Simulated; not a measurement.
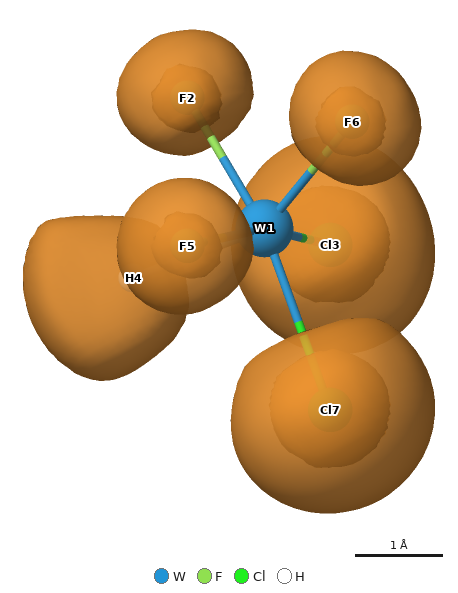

Cl2F3HW. Isosurface of the electron localisation function at 0.75 (orange), seen at an oblique angle. Only the valence region is drawn (cores and ρ < 0.01 e/Å³ removed).

Core potentials replace the inner electrons of W.

These are results of RKS PBE0/def2-SVP, not measurements.

Input

```
crystal:
  periodic: [false, false, false]
  atoms:
    - { symbol: W, position_ang: [0.0, 0.0, 0.0] }
    - { symbol: F, position_ang: [0.0, 0.0, 1.85] }
    - { symbol: Cl, position_ang: [2.39, 0.0, 0.0] }
    - { symbol: H, position_ang: [0.0, 1.72, 0.0] }
    - { symbol: F, position_ang: [-1.85, 0.0, 0.0] }
    - { symbol: F, position_ang: [0.0, -1.85, 0.0] }
    - { symbol: Cl, position_ang: [0.0, 0.0, -2.39] }
basis:
  gaussian: { orbitals: def2-SVP }
hamiltonian:
  xc: pbe0
relax:
  f_tol: 0.02
  max_steps: 40
output:
  orbitals: {}
```

Launched as:

```sh
dft run input.yaml --threads 4 --pin off --max-ram 5120MiB --backend cpu --events-out ev --progress --plain --runs-dir out
```

The fields are those of the run's last geometry, not of the input's.

Where are the electrons localised?

The surface consists of one region around a hydrogen nucleus, two regions wrapped around Cl (the valence shell of each) and three regions wrapped around F (the valence shell of each).

Values along some short contacts:
W–F (1.86 Å): the ELF peaks at about 0.85 in the valence shell of F, 0.5 Å from its nucleus, and drops to about 0.25 between the two atoms. W–Cl (2.27 Å): the ELF peaks at about 0.85 in the valence shell of Cl, 0.8 Å from its nucleus, and is about 0.35 at the midpoint.

Run time: the PBE0/def2-SVP relaxation behind this (7 atoms in its input) took 19 s on 4 threads of Intel Xeon Platinum 8488C (Sapphire Rapids), with a peak memory of 0.31 GiB. The host was shared, so the time is rough. The program was a development build.
